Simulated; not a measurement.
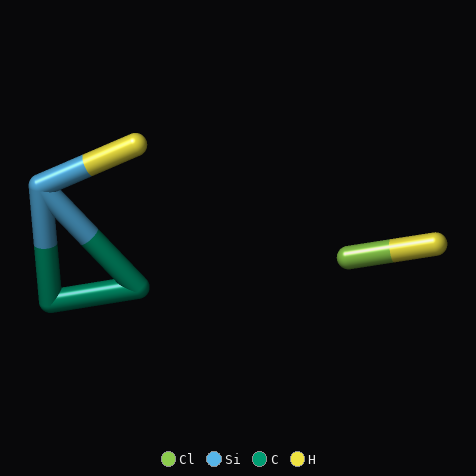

State: charge −1, singlet. Computed geometry: PBE0-D4/def2-TZVPD optimisation. No frequency run is at hand to confirm it as a minimum. Method: RHF-CCSD(T), frozen core/def2-TZVPPD.

### Estimate the T1 diagnostic.

0.017.

Timing: a run of the CCSD(T)/def2-TZVPPD calculation behind this (6 atoms in its input) took 83 s of wall time on 2 threads of Intel Xeon Platinum 8175M. The host was shared, so the time is rough. The program was a development build.
